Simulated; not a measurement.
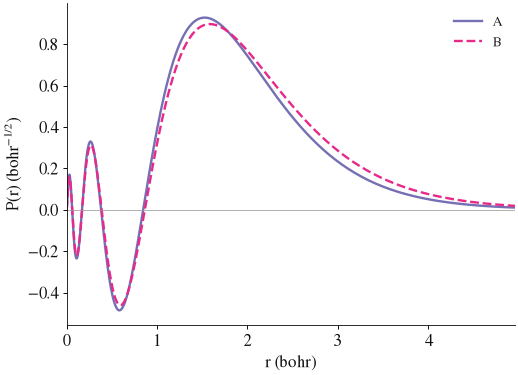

Two nuclei with the same 93 electrons, [Rn] 5f7 (high spin), were computed: Bk⁴⁺; Cm³⁺. Level of theory: non-relativistic Kohn-Sham, r2SCAN, spin-polarised, spherical densities, point nucleus. Computed with the in-house radial solver.

The plot shows P(r) = r R(r) of the 6p down orbital in both runs.

Q: Which curve belongs to which run?

Answer: A is Bk⁴⁺ (⟨r⟩ = 1.68 bohr, eigenvalue −60.2 eV); B is Cm³⁺ (⟨r⟩ = 1.77 bohr, eigenvalue −45.8 eV). The larger nuclear charge pulls the orbital in.

Time and hardware: of two timed runs behind this, the shorter took 0.43 s of wall time and the longer 0.45 s, on one thread (processor not recorded).
